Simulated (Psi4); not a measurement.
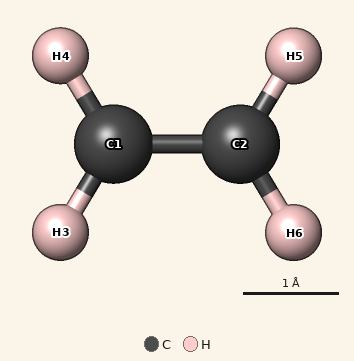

**Figure 1.** The input geometry (ball-and-stick view, seen on its broad side; atoms are numbered from 1 in the order of the input). Bond lengths as drawn: C–C 1.34 Å and C–H 1.09 Å.

Geometry relaxation, with input and output: C$_{2}$H$_{4}$ (part 1 of 3)

C$_{2}$H$_{4}$, SMILES C=C, computed with MP2/def2-TZVP, RHF (Psi4 1.11).

The geometry comes from this level: MMFF94 from SMILES.

**Input file (run.py)**
```python
import psi4
from rdkit import Chem
from rdkit.Chem import AllChem

psi4.set_memory(1600000000)
psi4.set_num_threads(1)
psi4.core.set_output_file('run.log', False)

rd = Chem.AddHs(Chem.MolFromSmiles('C=C'))
AllChem.EmbedMolecule(rd, randomSeed=545)
AllChem.MMFFOptimizeMolecule(rd, maxIters=2000)
atoms = '\n'.join(Chem.MolToXYZBlock(rd).splitlines()[2:])
mol = psi4.geometry('0 1\n' + atoms + '\nsymmetry c1')

psi4.set_options({
    'basis': 'def2-TZVP',
    'geom_maxiter': 60,
    'num_frozen_docc': 2,
})

result = psi4.optimize('mp2')
print(f'total energy {result:.8f} hartree = {result * 27.211386:.5f} eV')
mol.save_xyz_file('final.xyz', False)
for k, v in sorted(psi4.core.scalar_variables().items()):
    print(f'{k:45s} {v:18.10f}')
```

Machine: 1 thread of Intel Xeon (Granite Rapids), 32 GiB of memory available, shared host.

Command:
```bash
python run.py
```

**Output**
```
gradient() will perform analytic gradient computation.
    SCF Algorithm Type (re)set to DF.

   => Loading Basis Set <=

    Name: DEF2-TZVP
    Role: ORBITAL
    Keyword: BASIS

         ---------------------------------------------------------
                                   SCF
                              RHF Reference
                        1 Threads,   1525 MiB Core
         ---------------------------------------------------------

  ==> Geometry <==

    Molecular point group: c1
    Full point group: C1

    Geometry (in Angstrom), charge = 0, multiplicity = 1:

       Center              X                  Y                   Z               Mass
    ------------   -----------------  -----------------  -----------------  -----------------
         C            0.661926000000     0.086357428093    -0.021861000000    12.000000000000
         C           -0.661926000000    -0.086357571907     0.021861000000    12.000000000000
         H            1.214308000000    -0.051399571907    -0.946085000000     1.007825032230
         H            1.219311000000     0.368899428093     0.865712000000     1.007825032230
         H           -1.214308000000     0.051400428093     0.946085000000     1.007825032230
         H           -1.219311000000    -0.368898571907    -0.865712000000     1.007825032230

  Running in c1 symmetry.

  Rotational constants: A =      4.83532  B =      1.00445  C =      0.83168 [cm^-1]
  Rotational constants: A = 144959.19169  B =  30112.72139  C =  24933.27271 [MHz]
  Nuclear repulsion =   33.319974530358316

  Charge       = 0
  Multiplicity = 1
  Electrons    = 16
  Nalpha       = 8
  Nbeta        = 8

  ==> Algorithm <==

  SCF Algorithm Type is DF.
  DIIS enabled.
  MOM disabled.
  Fractional occupation disabled.
  Guess Type is SAD.
  Energy threshold   = 1.00e-10
  Density threshold  = 1.00e-10
  Integral threshold = 1.00e-12

  ==> Primary Basis <==

  Basis Set: DEF2-TZVP
    Blend: DEF2-TZVP
    Number of shells: 38
    Number of basis functions: 86
    Number of Cartesian functions: 96
    Spherical Harmonics?: true
    Max angular momentum: 3

   => Loading Basis Set <=

    Name: (DEF2-TZVP AUX)
    Role: JKFIT
    Keyword: DF_BASIS_SCF

  ==> Integral Setup <==

  DFHelper Memory: AOs need 0.014 GiB; user supplied 1.118 GiB.
  SCF_SUBTYPE=INCORE selected. In-core MEM_DF algorithm will be used.
  Using in-core AOs.

  ==> MemDFJK: Density-Fitted J/K Matrices <==

    J tasked:                   Yes
    K tasked:                   Yes
    wK tasked:                   No
    Memory [MiB]:              1144
    Algorithm:                 Core
    Schwarz Cutoff:           1E-12
    Mask sparsity (%):       0.0270
    Fitting Condition:        1E-10

   => Auxiliary Basis Set <=

  Basis Set: (DEF2-TZVP AUX)
    Blend: DEF2-UNIVERSAL-JKFIT
    Number of shells: 74
    Number of basis functions: 222
    Number of Cartesian functions: 258
    Spherical Harmonics?: true
    Max angular momentum: 4

  Minimum eigenvalue in the overlap matrix is 2.3307311959E-04.
  Reciprocal condition number of the overlap matrix is 3.3364933162E-05.
    Using symmetric orthogonalization.

  ==> Pre-Iterations <==

  SCF Guess: Superposition of Atomic Densities via on-the-fly atomic UHF (no occupation information).

   -------------------------
    Irrep   Nso     Nmo
   -------------------------
     A         86      86
   -------------------------
    Total      86      86
   -------------------------

  ==> Iterations <==

                           Total Energy        Delta E     RMS |[F,P]|

   @DF-RHF iter SAD:   -77.29715555735024   -7.72972e+01   0.00000e+00
   @DF-RHF iter   1:   -77.99511069993581   -6.97955e-01   3.98354e-03 DIIS/ADIIS
   @DF-RHF iter   2:   -78.05429619701923   -5.91855e-02   1.60368e-03 DIIS/ADIIS
   @DF-RHF iter   3:   -78.06401635632068   -9.72016e-03   2.60890e-04 DIIS/ADIIS
   @DF-RHF iter   4:   -78.06454131185687   -5.24956e-04   2.56186e-05 DIIS
   @DF-RHF iter   5:   -78.06454686863187   -5.55677e-06   2.98358e-06 DIIS
   @DF-RHF iter   6:   -78.06454695249278   -8.38609e-08   3.30152e-07 DIIS
   @DF-RHF iter   7:   -78.06454695338211   -8.89329e-10   5.82574e-08 DIIS
   @DF-RHF iter   8:   -78.06454695341225   -3.01412e-11   8.62158e-09 DIIS
   @DF-RHF iter   9:   -78.06454695341311   -8.66862e-13   1.43479e-09 DIIS
   @DF-RHF iter  10:   -78.06454695341297    1.42109e-13   2.89683e-10 DIIS
   @DF-RHF iter  11:   -78.06454695341297    0.00000e+00   4.62234e-11 DIIS
  Energy and wave function converged.

  ==> Post-Iterations <==

    Orbital Energies [Eh]
    ---------------------

    Doubly Occupied:

       1A    -11.231075     2A    -11.229387     3A     -1.032466
       4A     -0.790663     5A     -0.643847     6A     -0.584958
       7A     -0.508209     8A     -0.376348

    Virtual:

       9A      0.141993    10A      0.174977    11A      0.195884
      12A      0.199021    13A      0.244073    14A      0.301455
      15A      0.326236    16A      0.331011    17A      0.346567
      18A      0.402928    19A      0.460519    20A      0.470768
      21A      0.586263    22A      0.629585    23A      0.636533
      24A      0.642075    25A      0.724989    26A      0.770151
      27A      0.830976    28A      0.922238    29A      0.978458
      30A      0.994354    31A      1.081359    32A      1.145832
      33A      1.274224    34A      1.291712    35A      1.332141
      36A      1.466041    37A      1.560247    38A      1.729398
      39A      1.782918    40A      1.817292    41A      1.887902
      42A      1.890555    43A      1.982939    44A      2.004784
      45A      2.035072    46A      2.073357    47A      2.087641
      48A      2.103972    49A      2.316404    50A      2.474188
      51A      2.546451    52A      2.615138    53A      2.628611
      54A      2.693406    55A      2.721760    56A      2.837923
      57A      2.895079    58A      2.916231    59A      2.919910
      60A      3.081700    61A      3.171221    62A      3.220918
      63A      3.260547    64A      3.292696    65A      3.382879
      66A      3.418627    67A      3.455546    68A      3.490504
      69A      3.502671    70A      3.626716    71A      3.696900
      72A      3.704956    73A      3.751235    74A      3.820238
      75A      3.995537    76A      4.023354    77A      4.429355
      78A      4.448775    79A      4.545179    80A      4.699134
      81A      4.789045    82A      4.950409    83A      5.007799
      84A      5.342799    85A     23.028371    86A     23.644137

    Final Occupation by Irrep:
              A
    DOCC [     8 ]
    NA   [     8 ]
    NB   [     8 ]

  @DF-RHF Final Energy:   -78.06454695341297

   => Energetics <=

    Nuclear Repulsion Energy =             33.3199745303583157
    One-Electron Energy =                -169.9751353781862520
    Two-Electron Energy =                  58.5906138944149717
    Total Energy =                        -78.0645469534129717

Computation Completed

Properties will be evaluated at   0.000000,   0.000000,   0.000000 [a0]

Properties computed using the SCF density matrix

 Multipole Moments:

 ------------------------------------------------------------------------------------
     Multipole            Electronic (a.u.)      Nuclear  (a.u.)        Total (a.u.)
 ------------------------------------------------------------------------------------

 L = 1.  Multiply by 2.5417464519 to convert [e a0] to [Debye]
 Dipole X            :         -0.0000001            0.0000000           -0.0000001
 Dipole Y            :         -0.0000010            0.0000016            0.0000006
 Dipole Z            :         -0.0000002            0.0000000           -0.0000002
 Magnitude           :                                                    0.0000006

 ------------------------------------------------------------------------------------

	total time  =          1 seconds =       0.02 minutes

  //>>>>>>>>>>>>>>>>>>>>>>>>>>>>>>>>>>>//
  //               DFMP2               //
  //<<<<<<<<<<<<<<<<<<<<<<<<<<<<<<<<<<<//

   => Loading Basis Set <=

    Name: (DEF2-TZVP AUX)
    Role: RIFIT
    Keyword: DF_BASIS_MP2

	 --------------------------------------------------------
	                          DF-MP2
	      2nd-Order Density-Fitted Moller-Plesset Theory
	              RMP2 Wavefunction,   1 Threads

	 --------------------------------------------------------

   => Auxiliary Basis Set <=

  Basis Set: (DEF2-TZVP AUX)
    Blend: DEF2-TZVP-RI
    Number of shells: 72
    Number of basis functions: 212
    Number of Cartesian functions: 254
    Spherical Harmonics?: true
    Max angular momentum: 4

	 --------------------------------------------------------
	                 NBF =    86, NAUX =   212
	 --------------------------------------------------------
	   CLASS    FOCC     OCC    AOCC    AVIR     VIR    FVIR
	   PAIRS       2       8       6      78      78       0
	 --------------------------------------------------------

  DFHelper Memory: AOs need 0.014 GiB; user supplied 1.118 GiB.
  SCF_SUBTYPE=INCORE selected. In-core MEM_DF algorithm will be used.
  Using in-core AOs.

         ------------------------------------------------------------
                                     CPHF
         ------------------------------------------------------------

  ==> Geometry <==

    Molecular point group: c1
    Full point group: C1

    Geometry (in Angstrom), charge = 0, multiplicity = 1:

       Center              X                  Y                   Z               Mass
    ------------   -----------------  -----------------  -----------------  -----------------
         C            0.661926000000     0.086357428093    -0.021861000000    12.000000000000
         C           -0.661926000000    -0.086357571907     0.021861000000    12.000000000000
         H            1.214308000000    -0.051399571907    -0.946085000000     1.007825032230
         H            1.219311000000     0.368899428093     0.865712000000     1.007825032230
         H           -1.214308000000     0.051400428093     0.946085000000     1.007825032230
         H           -1.219311000000    -0.368898571907    -0.865712000000     1.007825032230

  Nuclear repulsion =   33.319974530358316
  Reference energy  =  -78.064546953412972

  ==> Basis Set <==

  Basis Set: DEF2-TZVP
    Blend: DEF2-TZVP
    Number of shells: 38
    Number of basis functions: 86
    Number of Cartesian functions: 96
    Spherical Harmonics?: true
    Max angular momentum: 3

   Number of roots    =         1
   Preconditioning    =    JACOBI
   Convergence cutoff =     1E-06
   Maximum iterations =       100

   => Auxiliary Basis Set <=

  Basis Set: (DEF2-TZVP AUX)
    Blend: DEF2-UNIVERSAL-JKFIT
    Number of shells: 74
    Number of basis functions: 222
    Number of Cartesian functions: 258
    Spherical Harmonics?: true
    Max angular momentum: 4

  ==> CPHF Iterations <==

  => Iterations <=

             Iter  Converged  Remaining    Residual
  CGR           1          0          1   8.205E-02
  CGR           2          0          1   1.147E-02
  CGR           3          0          1   2.365E-03
  CGR           4          0          1   4.151E-04
  CGR           5          0          1   4.954E-05
  CGR           6          0          1   5.473E-06
  CGR           7          1          0   6.927E-07

    CGRSolver converged.

  ==> DFCorrGrad: Density-Fitted Correlated Gradients <==

    Integrals threads:           1
    Memory [GiB]:            1.118
    Schwarz Cutoff:          0E+00
    Fitting Condition:       1E-10

   => Auxiliary Basis Set <=

  Basis Set: (DEF2-TZVP AUX)
    Blend: DEF2-UNIVERSAL-JKFIT
    Number of shells: 74
    Number of basis functions: 222
    Number of Cartesian functions: 258
    Spherical Harmonics?: true
    Max angular momentum: 4

	-----------------------------------------------------------
	 ==================> DF-MP2 Energies <====================
	-----------------------------------------------------------
	 Reference Energy          =     -78.0645469534129717 [Eh]
	 Singles Energy            =      -0.0000000000000000 [Eh]
	 Same-Spin Energy          =      -0.0699522276011325 [Eh]
	 Opposite-Spin Energy      =      -0.2540635322581172 [Eh]
	 Correlation Energy        =      -0.3240157598592497 [Eh]
	 Total Energy              =     -78.3885627132722220 [Eh]
	-----------------------------------------------------------
	 ================> DF-SCS-MP2 Energies <==================
	-----------------------------------------------------------
	 SCS Same-Spin Scale       =       0.3333333333333333 [-]
	 SCS Opposite-Spin Scale   =       1.2000000000000000 [-]
	 SCS Same-Spin Energy      =      -0.0233174092003775 [Eh]
	 SCS Opposite-Spin Energy  =      -0.3048762387097407 [Eh]
	 SCS Correlation Energy    =      -0.3281936479101182 [Eh]
	 SCS Total Energy          =     -78.3927406013230836 [Eh]
	-----------------------------------------------------------

  -Total Gradient:
     Atom            X                  Y                   Z
    ------   -----------------  -----------------  -----------------
       1        0.003180126446     0.000414823528    -0.000105316065
       2       -0.003180181611    -0.000414996862     0.000105120662
       3        0.000205072928    -0.000478029035    -0.002186404959
       4        0.000217245259     0.000533213678     0.002172712384
       5       -0.000205109165     0.000478100517     0.002186475150
       6       -0.000217153858    -0.000533111826    -0.002172587171

	total time  =          0 seconds =       0.00 minutes

    			-----------------------------------------

    			 OPTKING 3.0: for geometry optimizations

    			        with contributions from

    			-----------------------------------------

	                            ===> Fragment 1 <==

	 Z (Atomic Numbers)          Masses                          Geom
	       6.000000            12.000000          1.25085886  0.16319189 -0.04131130
	       6.000000            12.000000         -1.25085886 -0.16319216  0.04131130
	       1.000000             1.007825          2.29470955 -0.09713111 -1.78784154
	       1.000000             1.007825          2.30416385  0.69711889  1.63595858
	       1.000000             1.007825         -2.29470955  0.09713273  1.78784154
	       1.000000             1.007825         -2.30416385 -0.69711727 -1.63595858

	 - Coordinate -           - BOHR/RAD -       - ANG/DEG -
	 R(1,2)           =         2.524271           1.335787
	 R(1,3)           =         2.051283           1.085492
	 R(1,4)           =         2.051283           1.085492
	 R(2,5)           =         2.051283           1.085492
	 R(2,6)           =         2.051283           1.085492
	 B(1,2,5)         =         2.112726         121.050265
	 B(1,2,6)         =         2.112725         121.050253
	 B(2,1,3)         =         2.112726         121.050277
	 B(2,1,4)         =         2.112725         121.050253
	 B(3,1,4)         =         2.057734         117.899470
	 B(5,2,6)         =         2.057734         117.899482
	 D(3,1,2,5)       =         3.141593         180.000000
	 D(3,1,2,6)       =        -0.000000          -0.000000
	 D(4,1,2,5)       =         0.000000           0.000000
	 D(4,1,2,6)       =         3.141593         180.000000
```

The Psi4 run behind this (6 atoms in its input) took 4.8 s on one thread of Intel Xeon 6975P-C (Granite Rapids). The machine was shared with other jobs, which can slow a run.
